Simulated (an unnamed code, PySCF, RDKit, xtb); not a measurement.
# C3H6ClLi: from the formula to a structure

Only the formula C3H6ClLi is given. Aim: find the structure of lowest free energy at 298.15 K, then its properties.

The funnel: GFN2-xTB relaxations, single points with a density functional, relaxations at B3LYP/6-31G*, harmonic vibrations, and a last energy at a higher level. All values are calculated.

7 further runs of the same task are left out: 7 set aside as unsound or not needed.

### 1 Candidates

A program enumerates the bonding patterns with one Lewis structure each (two rings at most, one unusual centre or charged pair), with their diastereomers. O–O, O–halogen and N–halogen bonds and N–N–N chains are not drawn. That gives 13 candidates.

```
label                 SMILES     spin
 c109     C[CH2][Li-][CH+]Cl  singlet
 c252     C[CH+][Li-][CH2]Cl  singlet
 c525      C[C+](C)[Li-][Cl]  singlet
 c534        [Li][C@H](Cl)CC  singlet
 c636        [Li][C](C)(C)Cl  singlet
 c677     [CH3][Li-][CH+]CCl  singlet
 c692    [Li][CH2][C@H](C)Cl  singlet
 c698    [CH3][Li-][C+](C)Cl  singlet
 c803       CC[CH+][Li-][Cl]  singlet
 c810  [CH2+][Li-][C@H](C)Cl  singlet
 c930          [Li][CH2]CCCl  singlet
 c974        [Li][C@H](C)CCl  singlet
 c996    [CH2+][Li-][CH2]CCl  singlet
```

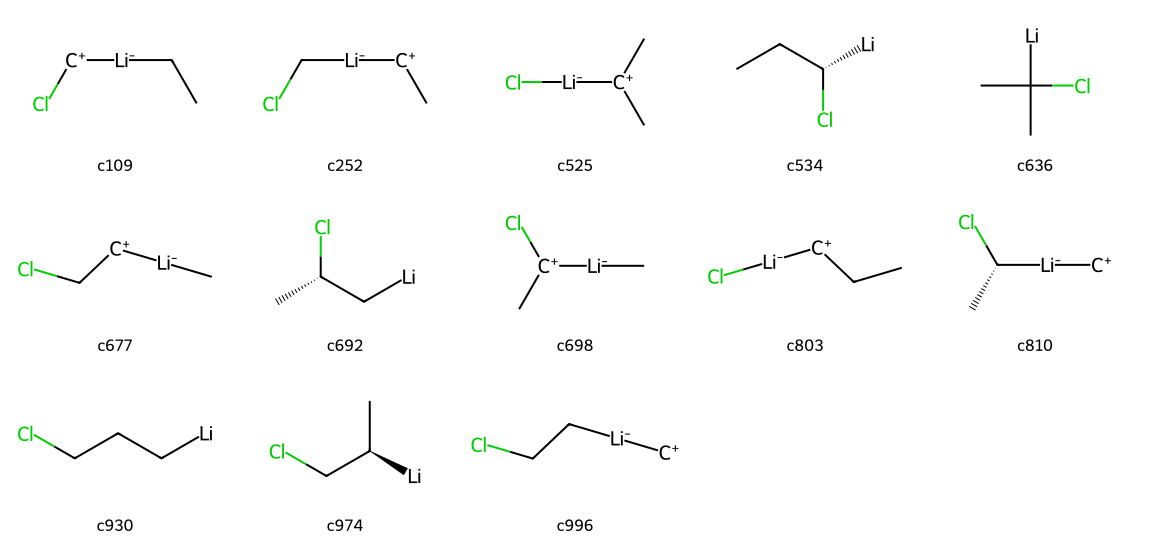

Structural formulas of the candidates.

Candidates are built by distance geometry, with a force field where one applies, in up to four conformers (letters a to d). 10 starts with atoms placed at random are added, to find patterns that the rules miss.

### 2 Search with GFN2-xTB

All 38 starts are relaxed the same way. One of them, c466 (atoms placed at random), in full:

Input file start.xyz:

```xyz
11
c466
C      1.498250    -0.358830    -1.322090
C      0.062430     1.190410    -1.282820
C     -0.849360    -0.584710    -0.757700
Cl    -0.912350    -0.302090     1.059330
Li     0.896960     1.972550     0.074480
H      2.193440     1.321000     0.153110
H     -0.085690     0.302380     0.482090
H      0.841970    -1.091270    -1.888490
H     -0.364340    -0.117670     2.492230
H     -2.133650     0.189110    -0.952870
H      0.828820     0.453790    -0.326040
```

Started as:

```bash
xtb start.xyz --gfn 2 --opt
```

Log (excerpt; [...] marks lines left out):

```text
* xtb version 6.7.1
[...]
          :  # basis functions                  32          :
[...]
          :  # electrons                        26          :
[...]
          :  Hamiltonian                  GFN2-xTB          :
[...]
          :  net charge                          0          :
          :  unpaired electrons                  0          :
[...]
   *** convergence criteria satisfied after 27 iterations ***
[...]
   *** GEOMETRY OPTIMIZATION CONVERGED AFTER 78 ITERATIONS ***
[...]
   *** convergence criteria satisfied after 3 iterations ***
[...]
         ::                     SUMMARY                     ::
         :::::::::::::::::::::::::::::::::::::::::::::::::::::
         :: total energy             -14.260868956217 Eh    ::
         :: gradient norm              0.000578884416 Eh/a0 ::
         :: HOMO-LUMO gap              5.305783781449 eV    ::
         ::.................................................::
         :: SCC energy               -14.489828616562 Eh    ::
         :: -> isotropic ES            0.032636116369 Eh    ::
         :: -> anisotropic ES          0.000284641134 Eh    ::
         :: -> anisotropic XC         -0.008029120809 Eh    ::
         :: -> dispersion             -0.006583446758 Eh    ::
         :: repulsion energy           0.228959660345 Eh    ::
         :: add. restraining           0.000000000000 Eh    ::
         :: total charge               0.000000000000 e     ::
         :::::::::::::::::::::::::::::::::::::::::::::::::::::
[...]
        13        2.0000           -0.3585883              -9.7577 (HOMO)
        14                         -0.1636043              -4.4519 (LUMO)
[...]
          | TOTAL ENERGY              -14.260868956217 Eh   |
          | GRADIENT NORM               0.000578884416 Eh/α |
          | HOMO-LUMO GAP               5.305783781449 eV   |
           -------------------------------------------------
[...]
```

### 3 Distinct minima at GFN2-xTB

38 of the 38 relaxations converged; 12 ended on a minimum already found. 26 distinct structures remain, the lowest 22 here:

```
label   start                      SMILES after     spin  energy (kcal/mol)           note
c692a   drawn        [CH3][CH]1[CH2][Li]1[Cl] ‡  singlet                0.0  bonds changed
 c519  random     [H]1[LiH][Cl][CH][CH][CH2]1 ‡  singlet               13.5               
 c197  random       [LiH]1[CH2][CH][CH2][Cl]1 ‡  singlet               19.4               
c698a   drawn       [CH3][C]1([CH3])[Li][Cl]1 ‡  singlet               34.0  bonds changed
c534b   drawn        [CH3][CH2][CH]1[Li][Cl]1 ‡  singlet               36.4  bonds changed
 c136  random        [CH4].[Cl][Li]1[CH][CH]1 ‡  singlet               37.2     fell apart
c534c   drawn        [CH3][CH2][CH]1[Li][Cl]1 ‡  singlet               38.5  bonds changed
c534a   drawn        [CH3][CH2][CH]1[Li][Cl]1 ‡  singlet               38.6  bonds changed
c974b   drawn        [CH3][CH]1[Li][Cl][CH2]1 ‡  singlet               39.7  bonds changed
c930b   drawn       [Li]1[CH2][CH2][CH2][Cl]1 ‡  singlet               41.4               
c692b   drawn               [Li][CH2][C@H](C)Cl  singlet               45.2               
 c466  random   [ClH][LiH]12[H][CH2][C]1[CH]2 ‡  singlet               47.7               
c525a   drawn         [CH3][C]([CH3])[Li][Cl] ‡  singlet               48.9               
c677b   drawn                   [Li][C@H](C)CCl  singlet               50.3  bonds changed
c930a   drawn                     [Li][CH2]CCCl  singlet               53.9               
c930d   drawn                     [Li][CH2]CCCl  singlet               55.6               
c803a   drawn          [CH3][CH2][CH][Li][Cl] ‡  singlet               62.0               
c803b   drawn          [CH3][CH2][CH][Li][Cl] ‡  singlet               64.1               
c803c   drawn          [CH3][CH2][CH][Li][Cl] ‡  singlet               64.5               
 c696  random  [CH2][C]1[Li][Cl][CH2]1.[H][H] ‡  singlet               75.1  loosely bound
 c458  random        [CH3][CH]1[Li][CH2][Cl]1 ‡  singlet               95.8               
 c542  random  [CH2][C]1[CH][Li]1[ClH].[H][H] ‡  singlet              105.1     fell apart
```

‡ marks the bonded skeleton alone, with all bonds drawn single: no Lewis structure was assigned that passes a check against the bond lengths.

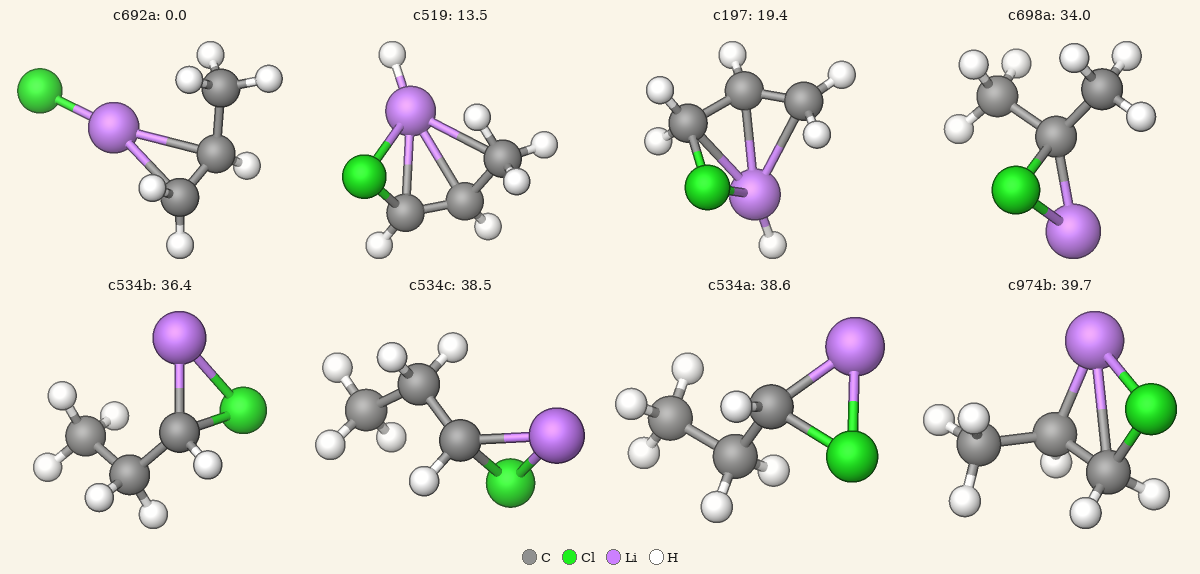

The 8 lowest minima that did not fall apart, with their GFN2-xTB energies in kcal/mol.

### 4 Screening with a density functional

A choice of the minima (the low ones first, few conformers of a pattern, up to a cap) and the lowest that fell apart get a single point at r2SCAN-D4/def2-SVP on the tight-binding geometry, and one at HF/STO-3G for comparison. The lowest singlets are also tried as triplets at the same geometry (label ending in t). The first, c692a:

Input file input.yaml:

```yaml
crystal:
  periodic: [false, false, false]
  atoms:
    - symbol: C
      position_ang: [0.325167, 0.203413, -1.361446]
    - symbol: C
      position_ang: [0.217379, -0.869324, -0.591196]
    - symbol: C
      position_ang: [-0.713183, -2.001642, -0.849520]
    - symbol: Cl
      position_ang: [-3.350656, 1.144835, 0.654989]
    - symbol: Li
      position_ang: [-1.700956, 0.401513, -0.160880]
    - symbol: H
      position_ang: [1.060423, 0.966932, -1.173712]
    - symbol: H
      position_ang: [-0.243504, 0.299609, -2.274943]
    - symbol: H
      position_ang: [0.876131, -0.990979, 0.260330]
    - symbol: H
      position_ang: [-1.328355, -1.816793, -1.729427]
    - symbol: H
      position_ang: [-1.359667, -2.174408, 0.013492]
    - symbol: H
      position_ang: [-0.143762, -2.917186, -1.009189]
basis:
  gaussian: {orbitals: def2-SVP}
total_charge: 0
hamiltonian: {xc: r2scan, dispersion: d4}
scf: {lower_state_search: off}
```

Started as:

```bash
dft run input.yaml --threads 1 --pin off --max-ram 2610MiB --events-out events.jsonl --progress --plain --runs-dir runs
```

Log (excerpt; [...] marks lines left out):

```text
Warning: RAYON_NUM_THREADS=1 ignored (pool sized by the plan → 1); use --threads N
Functional definition: r2SCAN
  name "r2SCAN"
[...]
1153 factors; their error is unknown
[...]
mean field -15928.50708276 eV, -585.3618385616 hartree, gradient 3.7e-6 eV, S^2 0.000000; 0 other end points of the search recorded, 0 dependent functions left out
reference -15928.50713348 eV, -585.3618404255 hartree; 22, 22 occupied and 77, 77 virtual orbitals, 1153 factors
Total energy: -15928.55460916 eV, -585.3635851246 hartree
Checks for a lower state left out: stability, starts, cluster_reference, orbital_swaps, neighbouring_geometries, increment
```

It took 2.8 s on 1 thread of Arm Neoverse V2, shared host.

Relative energies in kcal/mol, each column from its lowest structure that stays in one piece:

```
 label                         SMILES     spin  GFN2-xTB  HF/STO-3G  r2SCAN-D4/def2-SVP
 c692a     [CH3][CH]1[CH2][Li]1[Cl] ‡  singlet       0.0        0.0                 0.0
  c136     [CH4].[Cl][Li]1[CH][CH]1 ‡  singlet      37.2       49.9                42.5
 c698a    [CH3][C]1([CH3])[Li][Cl]1 ‡  singlet      34.0       40.5                42.7
  c519  [H]1[LiH][Cl][CH][CH][CH2]1 ‡  singlet      13.5       85.1                83.6
  c197    [LiH]1[CH2][CH][CH2][Cl]1 ‡  singlet      19.4       85.2                87.0
c692at     [CH3][CH]1[CH2][Li]1[Cl] ‡  triplet         –          –                97.5
c698at    [CH3][C]1([CH3])[Li][Cl]1 ‡  triplet         –          –               111.7
 c519t  [H]1[LiH][Cl][CH][CH][CH2]1 ‡  triplet         –          –               162.8
```

‡ marks the bonded skeleton alone, with all bonds drawn single: no Lewis structure was assigned that passes a check against the bond lengths.

### 5 Refinement at B3LYP/6-31G*

3 candidates are relaxed at B3LYP/6-31G* (chosen among the lowest in one piece). The first, c692a:

Input file input.yaml:

```yaml
crystal:
  periodic: [false, false, false]
  atoms:
    - {symbol: C, position_ang: [0.325167, 0.203413, -1.361446]}
    - {symbol: C, position_ang: [0.217379, -0.869324, -0.591196]}
    - {symbol: C, position_ang: [-0.713183, -2.001642, -0.849520]}
    - {symbol: Cl, position_ang: [-3.350656, 1.144835, 0.654989]}
    - {symbol: Li, position_ang: [-1.700956, 0.401513, -0.160880]}
    - {symbol: H, position_ang: [1.060423, 0.966932, -1.173712]}
    - {symbol: H, position_ang: [-0.243504, 0.299609, -2.274943]}
    - {symbol: H, position_ang: [0.876131, -0.990979, 0.260330]}
    - {symbol: H, position_ang: [-1.328355, -1.816793, -1.729427]}
    - {symbol: H, position_ang: [-1.359667, -2.174408, 0.013492]}
    - {symbol: H, position_ang: [-0.143762, -2.917186, -1.009189]}
basis:
  gaussian:
    orbitals: 6-31G_st_-spherical.json
total_charge: 0
magnetization:
  spin_polarized: false
  initial_magnetization: 0
hamiltonian:
  xc: {name: B3LYP}
scf:
  lower_state_search: off
relax:
  f_tol: 0.003
```

The basis set 6-31G* is read from a file made from the Basis Set Exchange's data (not shown).

Started as:

```bash
dft run input.yaml --threads 1 --pin off --max-ram 2610MiB --events-out events.jsonl --progress --plain --runs-dir runs
```

Log (excerpt; [...] marks lines left out):

```text
Warning: RAYON_NUM_THREADS=1 ignored (pool sized by the plan → 1); use --threads N
[...]
Functional definition: B3LYP
  name "B3LYP"
[...]
1032 factors; integrals over basis functions are off by at most 3.7e-4 eV
[...]
mean field -15938.21632329 eV, -585.7186465701 hartree, gradient 3.2e-6 eV, S^2 0.000000; 0 other end points of the search recorded, 0 dependent functions left out
[...]
Atom 7 at     0.621323    -0.840849     0.375239 Å, force     0.000762    -0.000670    -0.001241 eV/Å
Atom 8 at    -1.172636    -2.009678    -1.884204 Å, force     0.000274     0.000286     0.000625 eV/Å
Atom 9 at    -1.524587    -2.153892    -0.144230 Å, force    -0.000517    -0.000481     0.000368 eV/Å
Atom 10 at    -0.116373    -2.968651    -0.821474 Å, force     0.000069    -0.000739    -0.000013 eV/Å
Dipole moment:     1.346339    -0.371101    -0.879990 e Å
Checks for a lower state left out: stability, starts, cluster_reference, orbital_swaps, neighbouring_geometries, increment
```

It took 64 s on 1 thread of Arm Neoverse V2, shared host.

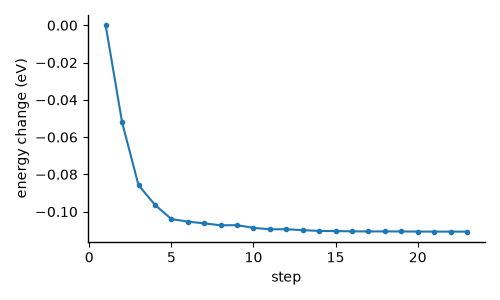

Energy along the run, all evaluated steps.

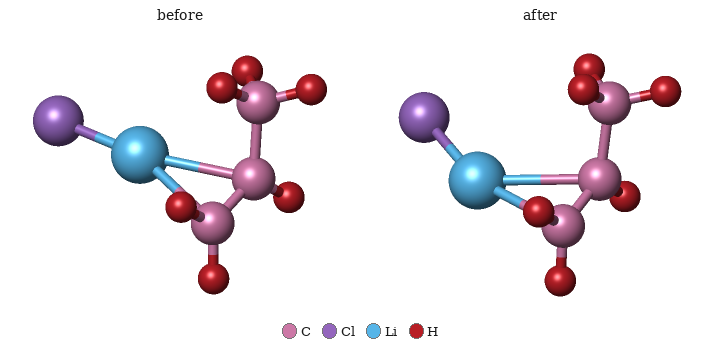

Before and after, at one scale.

After the run. Bond lengths: C1–C2 1.345 Å, C2–C3 1.501 Å, C1–Li5 2.360 Å, Cl4–Li5 2.073 Å, C1–H6 1.089 Å, C1–H7 1.090 Å, C2–H8 1.092 Å, C3–H9 1.095 Å, C3–H10 1.097 Å, C3–H11 1.098 Å. Some angles: C1–C2–C3 125.7°, C2–C1–Li5 77.4°, C1–Li5–Cl4 163.1°, C1–C2–H8 118.4°, C3–C2–H8 115.9°, C2–C1–H6 121.5°, C2–C1–H7 121.4°, Li5–C1–H6 98.7°, Li5–C1–H7 98.6°, C2–C3–H9 111.9°.

### 6 After refinement

```
label     spin  r2SCAN-D4/def2-SVP (kcal/mol)  B3LYP/6-31G*, relaxed (kcal/mol)  time                                      note
c692a  singlet                            0.0                               0.0  64 s                                          
c698a  singlet                           42.7                              49.1  34 s   rearranged to [CH3][C]([CH3])[Li][Cl] ‡
 c519  singlet                           83.6                              77.7  75 s  rearranged to [CH3][CH][CH]1[LiH][Cl]1 ‡
```

‡ marks the bonded skeleton alone, with all bonds drawn single: no Lewis structure was assigned that passes a check against the bond lengths.

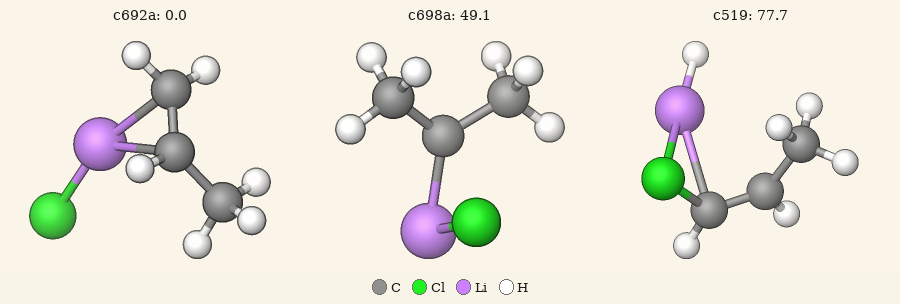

The relaxed structures, with energies at B3LYP/6-31G* in kcal/mol.

### 7 Harmonic analysis of the finalists

The lowest few in one piece go on as finalists. Harmonic vibrations at B3LYP/6-31G* test each finalist and give the zero-point energy and the thermal terms. The first, c692a:

Input file input.yaml:

```yaml
basis:
  gaussian: {orbitals: 6-31G_st_-spherical.json}
crystal:
  periodic: [false, false, false]
  atoms:
    - {symbol: C, position_ang: [0.334062, 0.179858, -1.433880]}
    - {symbol: C, position_ang: [0.129154, -0.854963, -0.599349]}
    - {symbol: C, position_ang: [-0.723056, -2.056436, -0.887310]}
    - {symbol: Cl, position_ang: [-3.250184, 0.882925, 0.991915]}
    - {symbol: Li, position_ang: [-1.562190, 0.871285, -0.211271]}
    - {symbol: H, position_ang: [1.004731, 0.996884, -1.173759]}
    - {symbol: H, position_ang: [-0.101228, 0.199487, -2.433181]}
    - {symbol: H, position_ang: [0.621323, -0.840849, 0.375239]}
    - {symbol: H, position_ang: [-1.172636, -2.009678, -1.884204]}
    - {symbol: H, position_ang: [-1.524587, -2.153892, -0.144230]}
    - {symbol: H, position_ang: [-0.116373, -2.968651, -0.821474]}
hamiltonian: {xc: {name: B3LYP}}
scf: {lower_state_search: "off"}
phonons: {}
```

The basis set 6-31G* is read from a file made from the Basis Set Exchange's data (not shown).

Started as:

```bash
dft run input.yaml --threads 1 --pin off --max-ram 2610MiB --events-out events.jsonl --progress --plain --runs-dir runs
```

Log (excerpt; [...] marks lines left out):

```text
Warning: RAYON_NUM_THREADS=1 ignored (pool sized by the plan → 1); use --threads N
[... 2 set-up lines as earlier in the session ...]
[...]
1035 factors; integrals over basis functions are off by at most 3.9e-4 eV
[...]
mean field -15938.32706444 eV, -585.7227162321 hartree, gradient 3.3e-6 eV, S^2 0.000000; 0 other end points of the search recorded, 0 dependent functions left out
[...]
Atom 10 at    -0.116373    -2.968651    -0.821474 Å, force     0.000071    -0.000734    -0.000015 eV/Å
Dipole moment:     1.346338    -0.371100    -0.879992 e Å
Vibrations: 20.70 51.59 119.46 155.29 211.67 235.35 422.94 628.83 647.06 923.67 956.55 962.42 1051.84 1094.33 1207.28 1337.00 1437.32 1466.61 1503.22 1518.69 1696.13 3045.80 3101.72 3129.71 3139.75 3153.01 3225.18 cm⁻¹, zero-point energy 2.259186 eV
Checks for a lower state left out: stability, starts, cluster_reference, orbital_swaps, neighbouring_geometries, increment
```

Wall time 2.8 min (1 thread of Arm Neoverse V2, shared host).

### 8 Thermal terms of the finalists

At 298.15 K and 1 atm, ideal gas, rigid rotor and harmonic oscillator:

```
label                      SMILES     spin  point group  lowest mode (cm⁻¹)  zero-point (kcal/mol)  G − E (kcal/mol)
c692a  [CH3][CH]1[CH2][Li]1[Cl] ‡  singlet           C1                  21                   52.1              30.3
c698a   [CH3][C]([CH3])[Li][Cl] ‡  singlet           Cs                 143                   51.7              32.8
 c519  [CH3][CH][CH]1[LiH][Cl]1 ‡  singlet           C1                  66                   47.9              27.2
```

Chiral structures get −RT ln 2 for their mirror image.

‡ marks the bonded skeleton alone, with all bonds drawn single: no Lewis structure was assigned that passes a check against the bond lengths.

### 9 Last filter: a higher level

Single points at CCSD(T)/def2-SVP + MP2/def2-TZVPP - MP2/def2-SVP on the refined geometries decide the order.

c692a, CCSD(T)/def2-SVP:

input.yaml, as its differences from that of step 7:

```diff
@@ -1,3 +1 @@
-basis:
-  gaussian: {orbitals: 6-31G_st_-spherical.json}
 crystal:
@@ -16,4 +14,7 @@
     - {symbol: H, position_ang: [-0.116373, -2.968651, -0.821474]}
-hamiltonian: {xc: {name: B3LYP}}
-scf: {lower_state_search: "off"}
-phonons: {}
+basis:
+  gaussian:
+    orbitals: def2-SVP
+correlation:
+  method: ccsd_t
+  frozen_orbitals: {Li: 0, C: 1, H: 0, Cl: 5}
```

Started as:

```bash
dft run input.yaml --threads 1 --pin off --max-ram 2610MiB --events-out events.jsonl --progress --plain --runs-dir runs
```

Log (excerpt; [...] marks lines left out):

```text
Warning: RAYON_NUM_THREADS=1 ignored (pool sized by the plan → 1); use --threads N
Functional definition: HF
  name "HF"
[...]
1035 factors; integrals over basis functions are off by at most 1.6e-3 eV
[...]
mean field -15888.28942728 eV, -583.8838669831 hartree, gradient 2.1e-6 eV, S^2 0.000000; 0 other end points of the search recorded, 0 dependent functions left out
8 core orbitals not correlated: weight in the atoms' cores, before any rotation towards them, 1.000 or more for the frozen orbitals, at most 0.000 for the correlated occupied ones
reference -15888.28942728 eV, -583.8838669831 hartree; 14, 14 occupied and 77, 77 virtual orbitals, 1035 factors
second order -15.22814892 eV of doubles, -0.00000000 eV of singles
cycle   1  -16.20211249 eV  change   -9.7e-1 eV  update   8.0e-2
[...]
cycle   9  -16.68040920 eV  change   -5.4e-6 eV  update   2.0e-5
perturbative correction -0.46814213 eV, -0.0172039060 hartree
Total energy: -15905.43797861 eV, -584.5140646207 hartree
```

It took 9.9 s on 1 thread of Arm Neoverse V2, shared host.

### 10 c692a at MP2/def2-TZVPP

input.yaml, as its differences from that of step 9:

```diff
@@ -16,5 +16,7 @@
   gaussian:
-    orbitals: def2-SVP
+    orbitals: def2-TZVPP
+magnetization:
+  spin_polarized: false
 correlation:
-  method: ccsd_t
+  method: mp2
   frozen_orbitals: {Li: 0, C: 1, H: 0, Cl: 5}
```

Started as:

```bash
dft run input.yaml --threads 1 --pin off --max-ram 2610MiB --events-out events.jsonl --progress --plain --runs-dir runs
```

Log (excerpt; [...] marks lines left out):

```text
Warning: RAYON_NUM_THREADS=1 ignored (pool sized by the plan → 1); use --threads N
[... 2 set-up lines as earlier in the session ...]
[...]
1416 factors; integrals over basis functions are off by at most 1.0e-3 eV
[...]
mean field -15896.29747476 eV, -584.1781572999 hartree, gradient 2.3e-6 eV, S^2 0.000000; 0 other end points of the search recorded, 0 dependent functions left out
8 core orbitals not correlated: weight in the atoms' cores, before any rotation towards them, 1.000 or more for the frozen orbitals, at most 0.000 for the correlated occupied ones
reference -15896.29747476 eV, -584.1781572999 hartree; 14, 14 occupied and 216, 216 virtual orbitals, 1416 factors
second order -20.21492918 eV of doubles, -0.00000000 eV of singles
Total energy: -15916.51240394 eV, -584.9210422452 hartree
```

Wall time 6.6 s (1 thread of Arm Neoverse V2, shared host).

### 11 c698a at CCSD(T)/def2-SVP

Input file input.yaml:

```yaml
crystal:
  periodic: [false, false, false]
  atoms:
    - {symbol: C, position_ang: [-1.154481, 0.442601, -0.418061]}
    - {symbol: C, position_ang: [0.308956, 0.578173, -0.753013]}
    - {symbol: C, position_ang: [0.525047, 0.800432, -2.228183]}
    - {symbol: Cl, position_ang: [0.827295, 2.587792, 0.125196]}
    - {symbol: Li, position_ang: [1.754316, 0.657213, 0.603695]}
    - {symbol: H, position_ang: [-1.816662, 1.148398, -0.943599]}
    - {symbol: H, position_ang: [-1.356499, 0.501650, 0.655921]}
    - {symbol: H, position_ang: [-1.439143, -0.572286, -0.743840]}
    - {symbol: H, position_ang: [-0.186608, 1.495687, -2.700404]}
    - {symbol: H, position_ang: [0.376126, -0.185534, -2.700255]}
    - {symbol: H, position_ang: [1.543655, 1.119546, -2.469721]}
basis:
  gaussian: {orbitals: def2-SVP}
correlation: {method: ccsd_t, frozen_orbitals: {Li: 0, C: 1, H: 0, Cl: 5}}
```

Started as:

```bash
dft run input.yaml --threads 1 --pin off --max-ram 2610MiB --events-out events.jsonl --progress --plain --runs-dir runs
```

Log (excerpt; [...] marks lines left out):

```text
Warning: RAYON_NUM_THREADS=1 ignored (pool sized by the plan → 1); use --threads N
[... 2 set-up lines as earlier in the session ...]
[...]
1037 factors; integrals over basis functions are off by at most 1.5e-3 eV
[...]
mean field -15886.07705458 eV, -583.8025637860 hartree, gradient 1.6e-6 eV, S^2 0.000000; 0 other end points of the search recorded, 0 dependent functions left out
8 core orbitals not correlated: weight in the atoms' cores, before any rotation towards them, 1.000 or more for the frozen orbitals, at most 0.000 for the correlated occupied ones
reference -15886.07705458 eV, -583.8025637860 hartree; 14, 14 occupied and 77, 77 virtual orbitals, 1037 factors
second order -15.26605137 eV of doubles, -0.00000000 eV of singles
cycle   1  -16.27026221 eV  change    -1.0e0 eV  update   9.5e-2
[...]
cycle  11  -16.78801420 eV  change   -1.7e-5 eV  update   2.1e-5
perturbative correction -0.50249757 eV, -0.0184664452 hartree
Total energy: -15903.36756635 eV, -584.4379783737 hartree
```

It took 11 s on 1 thread of Arm Neoverse V2, shared host.

(Continued in part 2 of 2.)
